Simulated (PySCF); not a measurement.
## Electronic structure of C6H5F3O (SMILES C=C1C=C1OCC(F)(F)F) in real space

Input

```
{"job": {"kind": "nmr", "xc": "PBE0", "basis": "pcSseg-1"}, "charge": 0, "multiplicity": 1}
C     -3.022380     0.567524    -1.213531
C     -1.988715     0.395588    -0.426800
C     -1.239702     0.594735     0.810410
C     -0.694056    -0.166694    -0.131664
O      0.300892    -0.946658    -0.541504
C      1.382757    -1.094351     0.346168
C      2.352420     0.090645     0.269609
F      2.782367     0.318255    -0.971700
F      3.434788    -0.145273     1.027596
F      1.809944     1.229280     0.715946
H     -3.068475     0.111078    -2.186229
H     -3.856146     1.175941    -0.911768
H     -1.173807     1.057457     1.763954
H      1.927058    -1.992152     0.040124
H      1.048643    -1.187386     1.387476
```

Run with:

```sh
OMP_NUM_THREADS=1 python probes_run.py task.json out
```

Geometry: GFN2-xTB.

The calculation used PBE0/pcSseg-1, SCF density, gas phase, non-relativistic (PySCF).

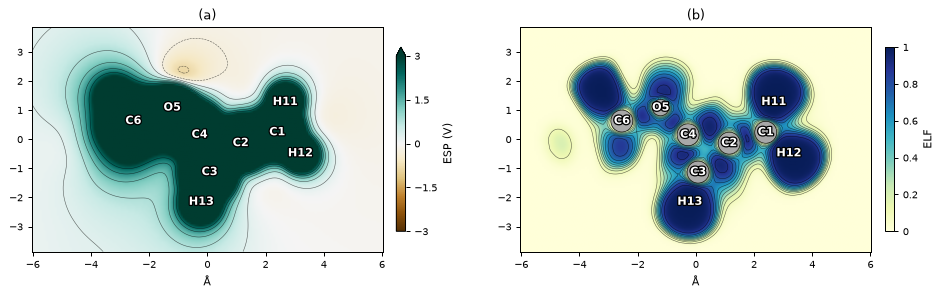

Figure 1. (a) molecular electrostatic potential; (b) electron localisation function on the plane of atoms C1, C2 and C4. Grey discs cover the atomic cores in the ELF map.

Question: Interpret the plot.

Answer:
- Atoms in the plane: C, O and H.
- C–C (1.31 Å): the ELF peaks at about 0.90 between the atoms; a short, multiple covalent bond.
- C–O (1.33 Å): the ELF peaks at about 0.90 between the atoms (a shared but strongly polarised pair).
- C–H (1.06 Å): the ELF climbs to about 1 towards the hydrogen, as it does in any bond to H: a covalent bond by its length.
- C–O (1.41 Å): the ELF peaks at about 0.90 between the atoms (a polar covalent bond).
- C–C (1.44 Å): the ELF peaks at about 0.80 between the atoms; a covalent bond.
- The ELF also peaks beside O5, away from the bonds: lone-pair regions.
- In this plane, outside the dense part of the molecule, the potential is most negative (−0.9 V) near O5.

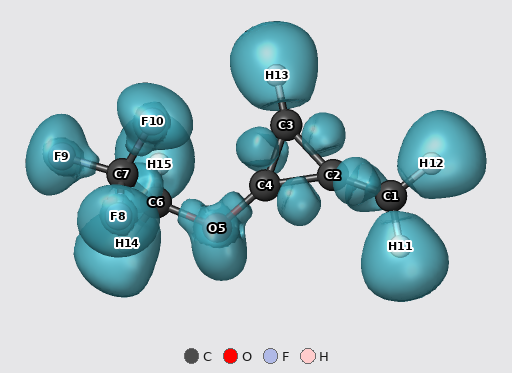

Figure 2. Isosurface of the electron localisation function at 0.75 (cyan), seen across its widest extent. Only the valence region is drawn (cores and ρ < 0.01 e/Å³ removed).

Question: Describe the localisation domains.

Answer: The ELF exceeds this value in five regions between bonded C–C atoms (shared pairs), five regions around hydrogen nuclei, three regions on F in which the atom's valence shell and bonds are merged and one region on O in which the atom's valence shell and bonds are merged.

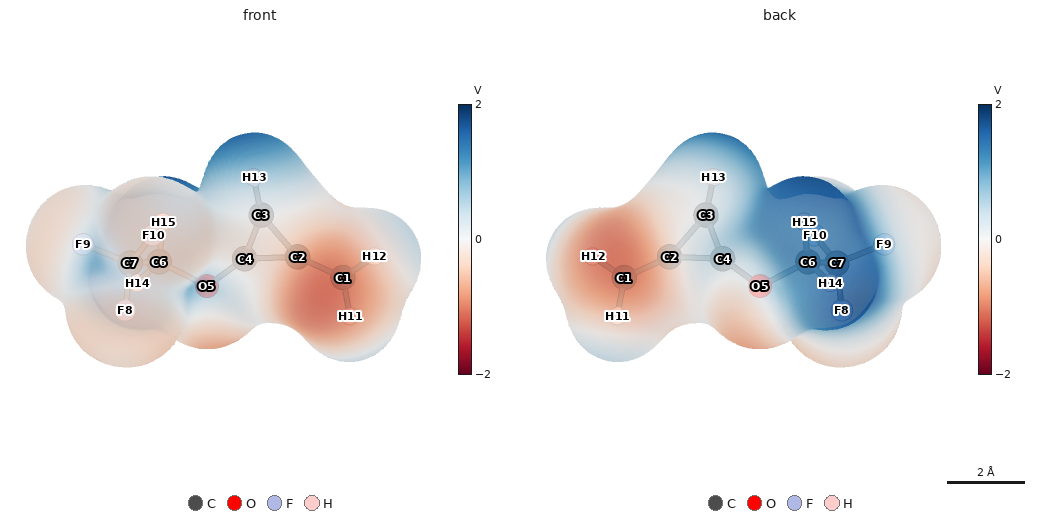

Figure 3. The electrostatic potential painted on the density surface at 0.002 e/bohr³, seen from the front and from behind; the colour scale runs from red (negative) to blue (positive).

Question: Where is the surface potential most negative and most positive?

Answer: The most negative region (about −1.2 V) lies over the π face of C1, the most positive (about +1.7 V) over C7, H14 and H15.

Question: How polar is the molecule by this calculation?

Answer: Its dipole moment is 2.90 D.

Time and hardware: the PBE0/pcSseg-1 NMR shielding run behind this (15 atoms in its input) took 26 s (wall time) on one thread of Intel Xeon 6975P-C, with a peak memory of 0.94 GiB. The host was shared with other jobs, which can slow a run.
